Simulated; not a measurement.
# 59SiO₂–29PbO–12Li₂O (mol %) glass: how the network is joined

A 59SiO₂–29PbO–12Li₂O (mol %) glass at 4.53 g/cm³. 133 atoms were held at 5000 K as a melt, then quenched to 300 K at 100 K/ps, with the pair potential of Pedone and co-workers (2006); then Pb took the place of Sr. After that the atoms were relaxed with PBE in the fixed cell.

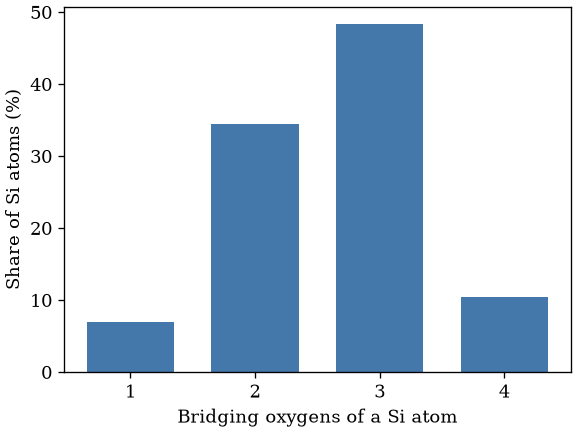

All 29 Si atoms have four oxygen neighbours. Bonds to Pb and Li aren't counted here. An oxygen bridges where it is bound to two or more Si atoms: 38 of the 78 oxygens do, 40 hang on one such atom. On average a Si atom has 2.62 bridging oxygens. The composition alone fixes this mean: with 78 oxygens for 29 fourfold Si atoms and no oxygen left over, it has to be 8 − 2 × 78/29 = 2.62. The spread about it is the melt's doing. Neighbouring units (each a Si atom with its oxygens) share one corner each, never an edge.

Unless a measurement is named, the values are calculated.

Cost of the run (relaxation of atoms, PBE, Li12Si29Pb14O78, 133 atoms, k-mesh 1×1×1, cutoff 420 eV): 3.5 min of wall time on 4 threads of AMD EPYC 9R45 (Zen 5), shared host.
